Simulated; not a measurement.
**Bi2PtS6: from a guess to a relaxed structure**

Aim: relax a trial structure of Bi2PtS6 and see where it ends.

Program: an electronic-structure code. Level of theory: DFT PBE, scalar-relativistic, plane waves, PAW. These are calculated values, not measurements.

**1. The system as given**

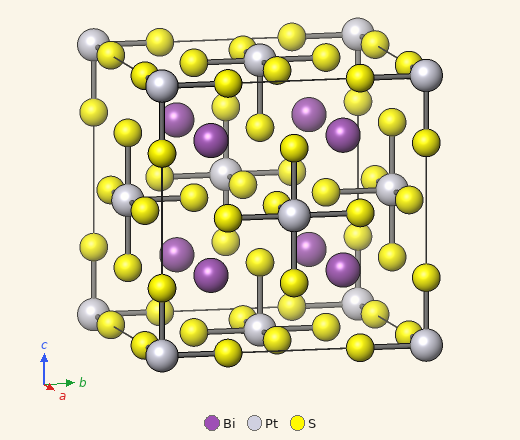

The starting structure, seen slightly off an axis (bismuth purple, platinum light grey, sulfur yellow). Atoms on the faces are drawn again on the opposite ones. The cell drawn here is the conventional one.

As a file:

```
CELL_PARAMETERS angstrom
0.00000 4.69167 4.69167
4.69167 0.00000 4.69167
4.69167 4.69167 0.00000
ATOMIC_POSITIONS crystal
Bi 0.25000 0.25000 0.25000
Bi 0.75000 0.75000 0.75000
Pt 0.00000 0.00000 0.00000
S 0.75000 0.25000 0.25000
S 0.25000 0.75000 0.75000
S 0.25000 0.75000 0.25000
S 0.75000 0.25000 0.75000
S 0.25000 0.25000 0.75000
S 0.75000 0.75000 0.25000
```

The cell is invented: ordered vacancies on the cation sites of perovskite (Fm-3m, No. 225). The dimensions are guesses.

**2. Probe: one point on a coarse mesh**

The input, input.yaml:

```yaml
crystal:
  lattice:
    - [0.0, 4.69166783, 4.69166783]
    - [4.69166783, 0.0, 4.69166783]
    - [4.69166783, 4.69166783, 0.0]
  atoms:
    - { symbol: Bi, position: [0.25, 0.25, 0.25] }
    - { symbol: Bi, position: [0.75, 0.75, 0.75] }
    - { symbol: Pt, position: [0.0, 0.0, 0.0] }
    - { symbol: S, position: [0.75, 0.25, 0.25] }
    - { symbol: S, position: [0.25, 0.75, 0.75] }
    - { symbol: S, position: [0.25, 0.75, 0.25] }
    - { symbol: S, position: [0.75, 0.25, 0.75] }
    - { symbol: S, position: [0.25, 0.25, 0.75] }
    - { symbol: S, position: [0.75, 0.75, 0.25] }
basis:
  ecutwfc: 420
kpoints:
  mp_grid: { grid: [4, 4, 4] }
hamiltonian:
  xc: pbe
scf:
  occupations: { method: gaussian, width: 0.1 }
  lower_state_search: "off"
output:
  forces: true
  stress: true
  eigenvalues: true
```

Started as:

```
> dft run input.yaml --threads 1 --pin off --max-ram 2560MiB --backend cpu --events-out ev --progress --plain --runs-dir out
```

Standard output, shortened:

```text
[...]
SCF converged after 6 iterations
Free energy (F): -42726.590426 eV
[...]
E sigma→0 (E₀):  -42726.568589 eV
Entropy (-TS):   -0.043675 eV (-4.853 meV/atom)
Fermi energy:    7.983786 eV
[...]
--- Forces (eV/Å), atoms counted from 1 ---
  atom   1  Bi     0.00000000     0.00000000    -0.00000000
  atom   2  Bi     0.00000000     0.00000000     0.00000000
  atom   3  Pt    -0.00000000    -0.00000000    -0.00000000
  atom   4  S     -0.24356032    -0.00000000     0.00000000
  atom   5  S      0.24356032     0.00000000    -0.00000000
  atom   6  S      0.00000000    -0.24356032    -0.00000000
  atom   7  S     -0.00000000     0.24356032     0.00000000
  atom   8  S     -0.00000000     0.00000000    -0.24356032
[...]
--- Stress (GPa, compression-positive) ---
       -3.933113      -0.000000       0.000000
       -0.000000      -3.933113      -0.000000
        0.000000       0.000000      -3.933113
  P = ⅓ Tr σ = -3.9331 GPa (-39.331 kbar)
--- Band table (eV; the first three rows and the last of 8) ---
[...]
```

It took 5.8 s on 1 thread of Intel Xeon at 2.70GHz, shared host; peak memory 0.49 GiB.

Read-out: pressure -3.9 GPa, largest force 0.24 eV/Å, gap on this mesh none (metal). The coarse relaxation is skipped.

**3. Spin check on a coarse mesh**

input.yaml, as its differences from that of step 2:

```diff
@@ -8,3 +8,3 @@
     - { symbol: Bi, position: [0.75, 0.75, 0.75] }
-    - { symbol: Pt, position: [0.0, 0.0, 0.0] }
+    - { symbol: Pt, position: [0.0, 0.0, 0.0], spin: 1.0 }
     - { symbol: S, position: [0.75, 0.25, 0.25] }
@@ -28 +28,4 @@
   eigenvalues: true
+  populations: true
+magnetization:
+  spin_polarized: true
```

Started as:

```
> dft run input.yaml --threads 1 --pin off --max-ram 2560MiB --backend cpu --events-out ev --progress --plain --runs-dir out
```

Standard output, shortened:

```text
[...]
SCF converged after 16 iterations
Magnetization: 0.0000 μB (42.0000 up, 42.0000 down)
Absolute magnetization: 0.0000 μB (∫|ρ↑−ρ↓|, with the PAW one-centre terms)
Spin contamination: 0.0000 ħ² per cell (⟨S²⟩ above its minimum at these occupations)
[...]
Free energy (F): -42726.590426 eV
[...]
E sigma→0 (E₀):  -42726.568586 eV
Entropy (-TS):   -0.043680 eV (-4.853 meV/atom)
Fermi energy:    7.983802 eV
[...]
--- Band table (eV; the first three rows and the last of 16) ---
[...]
--- Löwdin populations: 9 sites ---
  site symbol       q [e]    m [muB]
     0     Bi     14.1820    -0.0000
     1     Bi     14.1820    -0.0000
     2     Pt     17.2436     0.0000
     3      S      6.3222     0.0000
     4      S      6.3222     0.0000
     5      S      6.3222     0.0000
     6      S      6.3222     0.0000
     7      S      6.3222     0.0000
     8      S      6.3222     0.0000
  spilling = 0.005470 (of n_electrons = 84.000000)
```

Wall time 24 s (1 thread of Intel Xeon at 2.70GHz, shared host); peak memory 0.58 GiB.

Per atom:

| atom | Löwdin electrons |
| --- | --- |
| Bi1 | 14.18 |
| Bi2 | 14.18 |
| Pt3 | 17.24 |
| S4 | 6.32 |
| S5 | 6.32 |
| S6 | 6.32 |
| S7 | 6.32 |
| S8 | 6.32 |
| S9 | 6.32 |

The Löwdin counts miss 0.46 of the 84 electrons, which the atomic orbitals do not span, so they are no charges.

The same cell is solved with trial moments on Pt. The largest site moment that stays is 0.00 μB and the cell's total 0.00 μB. The workflow keeps spin only above 0.25 μB on a site, so the next run goes without spin.

[end of part 1 of 3]
